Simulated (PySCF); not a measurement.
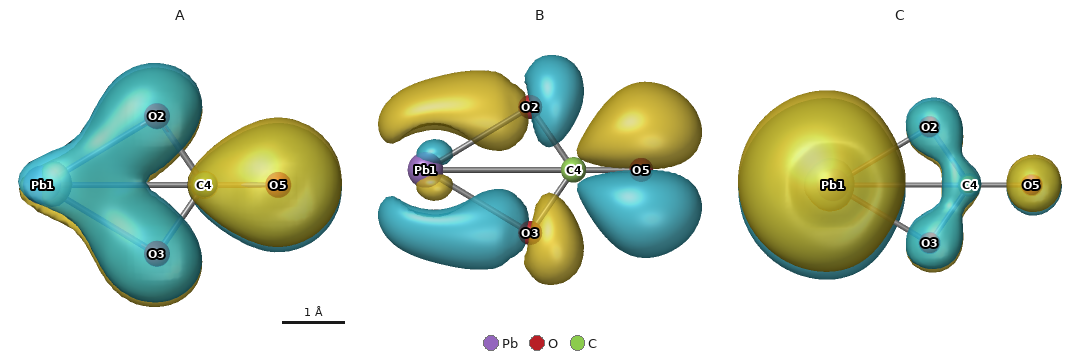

CO3Pb (Pb(CO3)). Three frontier orbitals at ±0.08 Å⁻³ᐟ² (yellow and cyan are the two phases), in no order.

Core potentials replace the inner electrons of Pb.

Level of theory: RKS PBE0, Pb def2-SVP with ECP60, O def2-SVP, C def2-SVP; non-relativistic Hamiltonian with scalar-relativistic core potentials where named; density fitting (PySCF 2.14.0).

```xyz
5

Pb    0.0000    0.0000   -0.4000
O     1.1142    0.0000    1.4497
O    -1.1142    0.0000    1.4497
C     0.0000    0.0000    2.2149
O     0.0000    0.0000    3.4094
```

**Order the three orbitals by energy and name them.**

A is the HOMO−1 (−8.17 eV). It lies mainly on O5 (about 50 %), O2 (about 15 %), O3 (about 15 %) and C4 (about 10 %); it changes sign across the molecular plane (π type); π-bonding across Pb1–O2 and Pb1–O3; π-antibonding (a node) across Pb1–C4, O2–C4 and O3–C4. B is the HOMO (−7.28 eV). Its weight (Hirshfeld) is mainly on O5 (about 60 %), O2 (about 10 %), O3 (about 10 %), Pb1 (about 10 %) and C4 (about 10 %); it is symmetric in the molecular plane (an in-plane orbital: σ, lone-pair or in-plane π type). C is the LUMO (−3.34 eV). Its weight (Hirshfeld) is mainly on Pb1 (about 85 %); it changes sign across the molecular plane (π type).

**What is the HOMO–LUMO gap?**

3.94 eV between the orbital energies.

Cost: the PySCF run behind this (5 atoms in its input) took 6.4 s of wall time on 2 threads of Arm Neoverse V2. The host was shared with other jobs, which can slow a run.
